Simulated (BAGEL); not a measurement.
# PO (Phosphorus monoxide): FCI/STO-3G (density fitting with cc-pvqz-jkfit)

What is the vertical doublet–quartet gap of PO (Phosphorus monoxide) at FCI/STO-3G (density fitting with cc-pvqz-jkfit)? 

The results are computed with BAGEL 1.2.2.

2 further runs of the same task are left out: 2 set aside as unsound or not needed.

**1. The system as given**

PO has 2 atoms, charge 0, and is taken as a doublet. As SMILES, `O=[P]`. The coordinates come from a PBE0-D4/def2-TZVP relaxation.

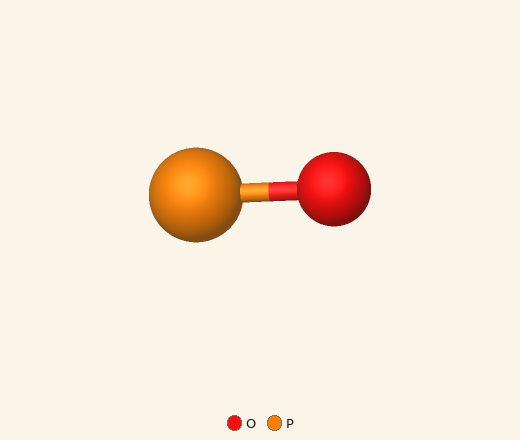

The structure, seen from a chosen angle (oxygen red, phosphorus orange).

**2. A single-point energy at FCI/STO-3G (density fitting with cc-pvqz-jkfit)**

Input file calc.json:

```json
{ "bagel" : [

{
  "title" : "molecule",
  "basis" : "sto-3g",
  "df_basis" : "cc-pvqz-jkfit",
  "angstrom" : true,
  "geometry" : [
    { "atom" : "O", "xyz" : [    0.000000,    0.000000,   -0.009450 ] },
    { "atom" : "P", "xyz" : [    0.000000,    0.000000,    1.464540 ] }
  ]
},
{ "title" : "hf", "charge" : 1 },
{ "title" : "fci", "nstate" : 1, "ncore" : 6, "nspin" : 1 }

]}
```

The run is started by

```
$ BAGEL_NUM_THREADS=1 BAGEL calc.json > calc.out
```

Output:

```text
* using 1 threads per process

  ===============================================================
  ===============================================================

  *** Geometry ***

  { "atom" : "O", "xyz" : [      0.000000,      0.000000,     -0.017858 ] },
  { "atom" : "P", "xyz" : [      0.000000,      0.000000,      2.767579 ] },

  Number of auxiliary basis functions:      254

  Since a DF basis is specified, we compute 2- and 3-index integrals:
    o Being stored without compression. Storage requirement is 0.000 GB

  Number of basis functions:       14
  Number of electrons      :       23

    * METHOD: MOLECULE                             0.03

  *** RHF ***

  === Nuclear Repulsion ===
    43.0812049474

      * DIIS with orbital gradients will be used.

  === RHF iteration (sto-3g) ===
      0       -410.37266762          0.04790838           0.00
      1       -410.21280723          0.08993978           0.00
      2       -410.49458681          0.00574026           0.00
      3       -410.49585762          0.00051390           0.00
      4       -410.49589562          0.00017186           0.00
      5       -410.49590114          0.00000649           0.00
      6       -410.49590114          0.00000127           0.00
      7       -410.49590114          0.00000009           0.00
      8       -410.49590114          0.00000001           0.00
      9       -410.49590114          0.00000000           0.00
    * SCF iteration converged.

    * Permanent dipole moment:
           (   -0.000000,     0.000000,    -0.981833) a.u.

    * METHOD: HF                                   0.04

  ---------------------------
        FCI calculation
  ---------------------------

  Performs exactly the same way as Knowles & Handy 1984 CPL

  o alpha-beta strings
      length:            84
  o size of the space
      determinant space:  1568
      spin-adapted space: 1008

  o single displacement lists (alpha)
      length:           504
  o single displacement lists (beta)
      length:          1120

     guess   0:   closed 11111...             open ......1.

  === FCI iteration ===

      0  0      -410.67402072     1.09e-02      0.00
      1  0      -410.78710185     4.90e-03      0.00
      2  0      -410.80066739     2.02e-03      0.00
      3  0      -410.80398151     8.43e-04      0.00
      4  0      -410.80458164     2.81e-04      0.00
      5  0      -410.80464502     1.31e-04      0.00
      6  0      -410.80465742     5.69e-05      0.00
      7  0      -410.80466024     2.47e-05      0.00
      8  0      -410.80466077     9.24e-06      0.00
      9  0      -410.80466083     3.60e-06      0.00
     10  0      -410.80466084     1.27e-06      0.00
     11  0      -410.80466084     4.42e-07      0.00
     12  0      -410.80466084     2.01e-07      0.00
     13  0      -410.80466084     9.05e-08      0.00
     14  0      -410.80466084     3.04e-08      0.00
     15  0      -410.80466084     9.13e-09      0.00
     16  0      -410.80466084     2.46e-09      0.00
     17  0      -410.80466084     6.65e-10      0.00
     18  0      -410.80466084     2.05e-10      0.00
     19  0 *    -410.80466084     7.05e-11      0.00

     * ci vector, state   0, <S^2> = 0.7500
       22222.a.    -0.9418914444
       222.22a.     0.1801021233
       222baa2.     0.1264950750
       222b2aa.    -0.1024148042
       222aab2.    -0.0887500094
       222a2ba.    -0.0706015525
       22b2a.2a     0.0599215804
       22ba2baa     0.0556009739
       22.22.a2    -0.0532639331
       22a2a.2b    -0.0523264432
       22ab2aab    -0.0514348371

    * METHOD: FCI                                  0.01

  ===============================================================
```

Wall time 0.2 s (1 thread of Arm Neoverse V1, shared host).

**3. The quartet**

Input file fci.json:

```json
{ "bagel" : [

{
  "title" : "molecule",
  "basis" : "sto-3g",
  "df_basis" : "cc-pvqz-jkfit",
  "angstrom" : "true",
  "geometry" : [
    { "atom" : "O", "xyz" : [    0.000000,    0.000000,   -0.009450 ] },
    { "atom" : "P", "xyz" : [    0.000000,    0.000000,    1.464540 ] }
  ]
},
{ "title" : "hf", "charge" : 1 },
{ "title" : "fci", "nstate" : 1, "ncore" : 6, "nspin" : 3 }

]}
```

The run is started by

```
$ BAGEL_NUM_THREADS=1 BAGEL fci.json > fci.out
```

Output:

```text
* using 1 threads per process

  ===============================================================
  ===============================================================

  *** Geometry ***

  { "atom" : "O", "xyz" : [      0.000000,      0.000000,     -0.017858 ] },
  { "atom" : "P", "xyz" : [      0.000000,      0.000000,      2.767579 ] },

  Number of auxiliary basis functions:      254

  Since a DF basis is specified, we compute 2- and 3-index integrals:
    o Being stored without compression. Storage requirement is 0.000 GB

  Number of basis functions:       14
  Number of electrons      :       23

    * METHOD: MOLECULE                             0.03

  *** RHF ***

  === Nuclear Repulsion ===
    43.0812049474

      * DIIS with orbital gradients will be used.

  === RHF iteration (sto-3g) ===
      0       -410.37266762          0.04790838           0.00
      1       -410.21280723          0.08993978           0.00
      2       -410.49458681          0.00574026           0.00
      3       -410.49585762          0.00051390           0.00
      4       -410.49589562          0.00017186           0.00
      5       -410.49590114          0.00000649           0.00
      6       -410.49590114          0.00000127           0.00
      7       -410.49590114          0.00000009           0.00
      8       -410.49590114          0.00000001           0.00
      9       -410.49590114          0.00000000           0.00
    * SCF iteration converged.

    * Permanent dipole moment:
           (   -0.000000,     0.000000,    -0.981833) a.u.

    * METHOD: HF                                   0.04

  ---------------------------
        FCI calculation
  ---------------------------

  Performs exactly the same way as Knowles & Handy 1984 CPL

  o alpha-beta strings
      length:            78
  o size of the space
      determinant space:  560
      spin-adapted space: 504

  o single displacement lists (alpha)
      length:           112
  o single displacement lists (beta)
      length:          1400

     guess   0:   closed 111.1...             open ...1.11.

  === FCI iteration ===

      0  0      -410.58947285     1.22e-02      0.00
      1  0      -410.63998712     4.29e-03      0.00
      2  0      -410.64539134     1.08e-03      0.00
      3  0      -410.64570301     3.32e-04      0.00
      4  0      -410.64574457     1.28e-04      0.00
      5  0      -410.64574901     6.08e-05      0.00
      6  0      -410.64575001     1.71e-05      0.00
      7  0      -410.64575009     3.32e-06      0.00
      8  0      -410.64575009     9.60e-07      0.00
      9  0      -410.64575009     2.69e-07      0.00
     10  0      -410.64575009     6.67e-08      0.00
     11  0      -410.64575009     1.34e-08      0.00
     12  0      -410.64575009     4.14e-09      0.00
     13  0      -410.64575009     1.02e-09      0.00
     14  0      -410.64575009     2.67e-10      0.00
     15  0 *    -410.64575009     9.70e-11      0.00

     * ci vector, state   0, <S^2> = 3.7500
       222a2aa.     0.9751598544
       222aaa2.    -0.1399315782
       22ba2aaa     0.0694124510
       22.a2aa2     0.0632210795
       22baaa2a     0.0584389859
       22aaaa2b    -0.0548936993

    * METHOD: FCI                                  0.01

  ===============================================================
```

Run time: 0.2 s. Hardware: 1 thread of Arm Neoverse V1, shared host.

**4. What came out**

Level: FCI/STO-3G (density fitting with cc-pvqz-jkfit), 6 core orbitals frozen.

| quantity | value |
| --- | --- |
| doublet: total energy | -410.80466 Eh |
| quartet: total energy | -410.64575 Eh |
| vertical energy of the quartet above the doublet | 4.324 eV |

What this shows: At this shape the quartet lies 4.32 eV (417 kJ/mol) above the doublet. In a minimal basis such a difference can be off by several eV, whatever the method.
